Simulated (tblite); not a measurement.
**Run report: C2H9N2PSi, geometry relaxation (part 1 of 2)**

- system: C2H9N2PSi
- method: GFN2-xTB geometry optimisation, gas phase (tblite 0.8.0)

It belongs to a series of runs on one base structure; here: H on C replaced by CH2NH2.

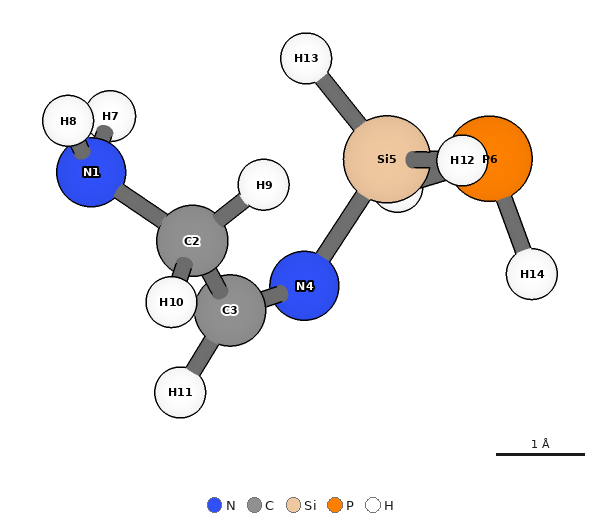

**Figure 1.** The structure as given in the input (ball-and-stick view, seen at a tilt; atoms are numbered from 1 in the order of the input).

### Key numbers

- outcome: converged
- total energy: −515.3705 eV
- hardware: 1 CPU thread, shared host
- wall time: 2.5 s
- peak memory: 0.18 GiB

### Input
```
{"job": {"kind": "relax", "xc": "GFN2-xTB", "basis": "xTB"}, "charge": 0, "multiplicity": 1}
N     -2.263000     0.802400    -0.619800
C     -1.749300    -0.498700    -0.251100
C     -0.447200    -0.743000    -1.009800
N      0.773000    -0.508600    -0.670300
Si     1.204100     0.129500     0.885600
P      3.378700     0.429800     0.861200
H     -1.595400     1.534000    -0.379200
H     -3.103700     1.008400    -0.070000
H     -1.590400    -0.564900     0.839600
H     -2.460000    -1.284400    -0.525100
H     -0.605100    -1.120800    -2.043100
H      0.797200    -0.838200     1.926000
H      0.483500     1.416100     1.074600
H      3.724700    -0.842900     0.346800
H      3.448200     1.089200    -0.387400
```

The first line tells a small driver script what to run in tblite; the rest is the geometry in Å.

Command:
```bash
OMP_NUM_THREADS=1 python <driver script> task.json out
```

### Output
```
step      E/eV     max force
  0    -514.95352    2.763
  1    -515.02998    2.336
  2    -515.07472    0.420
  3    -515.09232    0.432
  4    -515.11193    0.344
  5    -515.12306    0.264
  6    -515.13099    0.253
  7    -515.13577    0.183
  8    -515.14076    0.187
  9    -515.14484    0.168
 10    -515.14767    0.115
 11    -515.14952    0.112
 12    -515.15108    0.092
 13    -515.15238    0.091
 14    -515.15335    0.095
 15    -515.15396    0.074
 16    -515.15439    0.056
 17    -515.15486    0.066
 18    -515.15544    0.075
 19    -515.15615    0.073
 20    -515.15694    0.072
 21    -515.15777    0.085
 22    -515.15861    0.106
 23    -515.15944    0.100
 24    -515.16010    0.066
 25    -515.16054    0.070
 26    -515.16092    0.069
 27    -515.16137    0.071
 28    -515.16185    0.055
 29    -515.16220    0.038
 30    -515.16236    0.027
 31    -515.16245    0.030
 32    -515.16256    0.030
 33    -515.16274    0.039
 34    -515.16302    0.070
 35    -515.16343    0.094
 36    -515.16397    0.097
 37    -515.16455    0.070
 38    -515.16504    0.063
 39    -515.16538    0.057
 40    -515.16566    0.046
 41    -515.16595    0.045
 42    -515.16626    0.052
 43    -515.16652    0.047
 44    -515.16673    0.035
 45    -515.16694    0.039
 46    -515.16718    0.053
 47    -515.16747    0.069
 48    -515.16778    0.057
 49    -515.16810    0.062
 50    -515.16852    0.066
 51    -515.16915    0.071
 52    -515.16996    0.097
 53    -515.17064    0.075
 54    -515.17108    0.041
 55    -515.17139    0.051
 56    -515.17175    0.061
 57    -515.17226    0.073
 58    -515.17285    0.068
 59    -515.17344    0.061
 60    -515.17403    0.062
 61    -515.17480    0.079
 62    -515.17574    0.086
 63    -515.17727    0.095
 64    -515.17900    0.097
 65    -515.18144    0.211
 66    -515.18402    0.223
 67    -515.18822    0.189
 68    -515.19221    0.188
 69    -515.19736    0.220
 70    -515.19882    0.352
 71    -515.20799    0.234
 72    -515.21253    0.165
 73    -515.21795    0.172
 74    -515.22010    0.167
 75    -515.22473    0.198
 76    -515.22872    0.210
 77    -515.23261    0.201
 78    -515.23603    0.158
 79    -515.23880    0.151
 80    -515.24135    0.121
 81    -515.24438    0.197
 82    -515.24639    0.332
 83    -515.25249    0.283
 84    -515.25771    0.170
 85    -515.26258    0.157
 86    -515.26830    0.226
 87    -515.26945    0.235
 88    -515.27355    0.156
 89    -515.27523    0.141
 90    -515.27799    0.106
 91    -515.28171    0.193
 92    -515.28354    0.162
 93    -515.28591    0.146
 94    -515.28780    0.122
 95    -515.28993    0.098
 96    -515.29140    0.070
 97    -515.29214    0.083
 98    -515.29292    0.077
 99    -515.29427    0.096
100    -515.29575    0.150
101    -515.29770    0.222
102    -515.29987    0.206
103    -515.30133    0.189
104    -515.30345    0.180
105    -515.30513    0.141
106    -515.30695    0.071
107    -515.30800    0.081
108    -515.30887    0.088
109    -515.30962    0.089
110    -515.31081    0.076
111    -515.31233    0.104
112    -515.31372    0.124
113    -515.31505    0.121
114    -515.31665    0.082
115    -515.31713    0.091
116    -515.31758    0.044
117    -515.31791    0.041
118    -515.31815    0.038
119    -515.31845    0.037
120    -515.31870    0.039
121    -515.31901    0.054
122    -515.31959    0.070
123    -515.32049    0.087
124    -515.32170    0.073
125    -515.32279    0.078
126    -515.32298    0.130
127    -515.32411    0.050
128    -515.32453    0.049
129    -515.32509    0.040
130    -515.32556    0.048
131    -515.32605    0.045
132    -515.32652    0.049
133    -515.32697    0.043
134    -515.32725    0.058
135    -515.32756    0.042
136    -515.32779    0.034
137    -515.32810    0.051
138    -515.32835    0.047
139    -515.32875    0.040
140    -515.32906    0.035
141    -515.32929    0.042
142    -515.32949    0.053
143    -515.32973    0.067
144    -515.33020    0.075
145    -515.33066    0.057
146    -515.33121    0.062
147    -515.33216    0.065
148    -515.33265    0.087
149    -515.33264    0.128
150    -515.33295    0.097
151    -515.33327    0.059
152    -515.33363    0.041
153    -515.33399    0.059
154    -515.33446    0.064
155    -515.33530    0.071
156    -515.33596    0.080
157    -515.33710    0.114
158    -515.33782    0.176
159    -515.34029    0.131
160    -515.34284    0.134
161    -515.34379    0.268
162    -515.34491    0.350
163    -515.34897    0.167
164    -515.35112    0.136
165    -515.35342    0.174
166    -515.35579    0.082
167    -515.35629    0.073
168    -515.35654    0.048
169    -515.35689    0.044
170    -515.35732    0.054
171    -515.35766    0.064
172    -515.35840    0.070
173    -515.35950    0.073
174    -515.36141    0.103
175    -515.36269    0.190
176    -515.36477    0.111
177    -515.36564    0.050
178    -515.36605    0.062
179    -515.36626    0.038
180    -515.36648    0.036
181    -515.36667    0.033
182    -515.36684    0.032
183    -515.36701    0.042
184    -515.36719    0.034
185    -515.36738    0.042
186    -515.36749    0.030
187    -515.36758    0.036
188    -515.36765    0.029
189    -515.36776    0.024
190    -515.36788    0.028
191    -515.36805    0.033
192    -515.36827    0.041
193    -515.36856    0.050
194    -515.36886    0.038
195    -515.36903    0.038
196    -515.36915    0.035
197    -515.36925    0.028
198    -515.36937    0.021
199    -515.36944    0.020
200    -515.36954    0.021
201    -515.36961    0.026
202    -515.36967    0.026
203    -515.36974    0.039
204    -515.36982    0.026
205    -515.36994    0.021
206    -515.37003    0.047
207    -515.37010    0.018
208    -515.37018    0.016
209    -515.37028    0.016
210    -515.37029    0.033
211    -515.37033    0.018
212    -515.37035    0.017
213    -515.37037    0.017
214    -515.37041    0.017
215    -515.37045    0.013
216    -515.37049    0.016
217    -515.37051    0.013
218    -515.37053    0.007
```

### Trajectory as extended XYZ (Å, eV, eV/Å), 15 of the 219 frames kept, from step=0 to step=218
```
15
Properties=species:S:1:pos:R:3:forces:R:3 step=0 energy=-514.95352
N    -2.2630    0.8024   -0.6198   -0.5030   0.5070   0.0330
C    -1.7493   -0.4987   -0.2511    0.8220  -0.3070   0.2500
C    -0.4472   -0.7430   -1.0098    1.4010   0.1870  -0.2980
N     0.7730   -0.5086   -0.6703   -2.7020  -0.4600  -0.3460
Si    1.2041    0.1295    0.8856   -0.6360   0.0140   0.0680
P     3.3787    0.4298    0.8612    0.9130  -0.0170  -0.3450
H    -1.5954    1.5340   -0.3792    0.0430  -0.1970  -0.1110
H    -3.1037    1.0084   -0.0700    0.2150  -0.1510  -0.2870
H    -1.5904   -0.5649    0.8396    0.2890  -0.1660  -0.0300
H    -2.4600   -1.2844   -0.5251   -0.0730   0.1780  -0.1510
H    -0.6051   -1.1208   -2.0431    0.1280   0.2110   0.5970
H     0.7972   -0.8382    1.9260    0.1550   0.2220  -0.0380
H     0.4835    1.4161    1.0746    0.2660  -0.2040   0.1380
H     3.7247   -0.8429    0.3468   -0.2410   0.6040   0.0780
H     3.4482    1.0892   -0.3874   -0.0770  -0.4220   0.4410
15
Properties=species:S:1:pos:R:3:forces:R:3 step=16 energy=-515.15439
N    -2.2741    0.7978   -0.6330    0.0060  -0.0180   0.0130
C    -1.7554   -0.5137   -0.2662   -0.0110  -0.0260  -0.0270
C    -0.4924   -0.7487   -1.0501   -0.0070   0.0050   0.0330
N     0.6687   -0.5164   -0.6415    0.0220   0.0180   0.0230
Si    1.1883    0.1259    0.8864   -0.0090   0.0040   0.0100
P     3.3990    0.4391    0.8680    0.0500  -0.0040  -0.0240
H    -1.5902    1.5143   -0.4117    0.0100  -0.0020  -0.0160
H    -3.1156    0.9997   -0.1051   -0.0290   0.0050  -0.0040
H    -1.5106   -0.6130    0.8056   -0.0380   0.0330  -0.0160
H    -2.5115   -1.2565   -0.5307   -0.0100  -0.0220  -0.0340
H    -0.6139   -1.1124   -2.0705   -0.0060   0.0230   0.0360
H     0.8776   -0.7903    1.9884    0.0150   0.0040  -0.0030
H     0.5762    1.4320    1.1707    0.0090  -0.0170   0.0140
H     3.7036   -0.7990    0.3380   -0.0010   0.0240  -0.0120
H     3.4457    1.0492   -0.3703   -0.0010  -0.0280   0.0060
15
Properties=species:S:1:pos:R:3:forces:R:3 step=31 energy=-515.16245
N    -2.2994    0.7852   -0.6616   -0.0120   0.0080  -0.0260
C    -1.7868   -0.5232   -0.2749    0.0050   0.0080  -0.0040
C    -0.4943   -0.7315   -1.0159    0.0070  -0.0080  -0.0010
N     0.6564   -0.4892   -0.5873    0.0160  -0.0020   0.0020
Si    1.2169    0.1340    0.9298    0.0050  -0.0030   0.0040
P     3.4338    0.4347    0.8377    0.0040  -0.0020  -0.0120
H    -1.6104    1.5013   -0.4552   -0.0090   0.0020   0.0140
H    -3.1434    1.0030   -0.1441   -0.0120  -0.0080   0.0000
H    -1.5931   -0.6228    0.8062    0.0160   0.0210   0.0100
H    -2.5211   -1.2736   -0.5805    0.0010   0.0020   0.0020
H    -0.5922   -1.0774   -2.0447    0.0070  -0.0030  -0.0050
H     0.9395   -0.7965    2.0272    0.0000  -0.0020   0.0030
H     0.6195    1.4388    1.2437    0.0020  -0.0100   0.0110
H     3.7201   -0.8062    0.3049   -0.0140   0.0020   0.0010
H     3.4501    1.0314   -0.4073   -0.0160  -0.0050   0.0000
15
Properties=species:S:1:pos:R:3:forces:R:3 step=47 energy=-515.16747
N    -2.3263    0.7868   -0.7100    0.0000  -0.0070   0.0120
C    -1.7730   -0.4913   -0.2786    0.0000   0.0010   0.0130
C    -0.4671   -0.7099   -0.9930   -0.0020   0.0210  -0.0060
N     0.6777   -0.4948   -0.5362   -0.0190  -0.0090  -0.0120
Si    1.2341    0.1188    0.9848    0.0640  -0.0130  -0.0220
P     3.4452    0.4269    0.7924   -0.0050   0.0140   0.0200
H    -1.6902    1.5401   -0.4674    0.0060  -0.0200  -0.0160
H    -3.2077    0.9633   -0.2396    0.0080  -0.0130  -0.0250
H    -1.5871   -0.5495    0.8080   -0.0130   0.0050  -0.0160
H    -2.4772   -1.2755   -0.5715   -0.0190   0.0160   0.0370
H    -0.5483   -1.0589   -2.0229    0.0060   0.0190   0.0090
H     0.9938   -0.8365    2.0672   -0.0080  -0.0210   0.0050
H     0.6387    1.4107    1.3450   -0.0210   0.0050   0.0040
H     3.6962   -0.8219    0.2617    0.0020  -0.0130   0.0050
H     3.3867    0.9997   -0.4619    0.0010   0.0150  -0.0100
15
Properties=species:S:1:pos:R:3:forces:R:3 step=62 energy=-515.17574
N    -2.3612    0.7602   -0.8240   -0.0310   0.0010  -0.0080
C    -1.7608   -0.4291   -0.2384    0.0200   0.0230  -0.0200
C    -0.4522   -0.6590   -0.9429    0.0310  -0.0180   0.0130
N     0.6963   -0.5151   -0.4693   -0.0010   0.0050   0.0260
Si    1.2846    0.0438    1.0600   -0.0650   0.0040   0.0120
P     3.4646    0.4462    0.7340    0.0120  -0.0050   0.0350
H    -1.8236    1.5806   -0.5658    0.0140   0.0040  -0.0460
H    -3.3083    0.8913   -0.4915   -0.0530  -0.0060   0.0340
H    -1.5763   -0.3538    0.8463   -0.0010  -0.0100  -0.0050
H    -2.4224   -1.2802   -0.4317    0.0190   0.0480  -0.0060
H    -0.5348   -0.9385   -1.9933   -0.0470  -0.0260   0.0070
H     1.1191   -0.9894    2.0889    0.0290   0.0510  -0.0550
H     0.6499    1.2934    1.5140    0.0370  -0.0780   0.0010
H     3.7089   -0.8132    0.2258    0.0500  -0.0190   0.0110
H     3.3118    0.9707   -0.5341   -0.0150   0.0270   0.0000
15
Properties=species:S:1:pos:R:3:forces:R:3 step=78 energy=-515.23603
N    -2.5680    0.6691   -1.0614    0.0880  -0.1020   0.0270
C    -1.7548   -0.1647   -0.1862   -0.0740   0.0250   0.0240
C    -0.4819   -0.5762   -0.8748    0.0150   0.0370   0.1030
N     0.6720   -0.6257   -0.3891   -0.0420  -0.0740   0.0010
Si    1.3929   -0.2230    1.1233   -0.0710   0.0360  -0.0020
P     3.4722    0.5387    0.7572    0.0510  -0.0360  -0.0750
H    -2.1874    1.6070   -1.1263    0.0110  -0.0450   0.0000
H    -3.5188    0.7328   -0.7174    0.0290   0.0510   0.0170
H    -1.5241    0.2803    0.8000    0.0210  -0.0310  -0.1530
H    -2.3183   -1.0916   -0.0093    0.0730   0.0370   0.0020
H    -0.6184   -0.8857   -1.9130   -0.0050   0.0450   0.0340
H     1.4698   -1.4417    1.9296   -0.0240   0.0060  -0.0850
H     0.7231    0.8401    1.8897    0.0220  -0.0240   0.0560
H     3.9994   -0.6491    0.2790   -0.0850   0.0440   0.0590
H     3.2380    0.9977   -0.5233   -0.0100   0.0320  -0.0060
```

Hardware: one thread of Arm Neoverse N1. The machine was shared with other jobs.
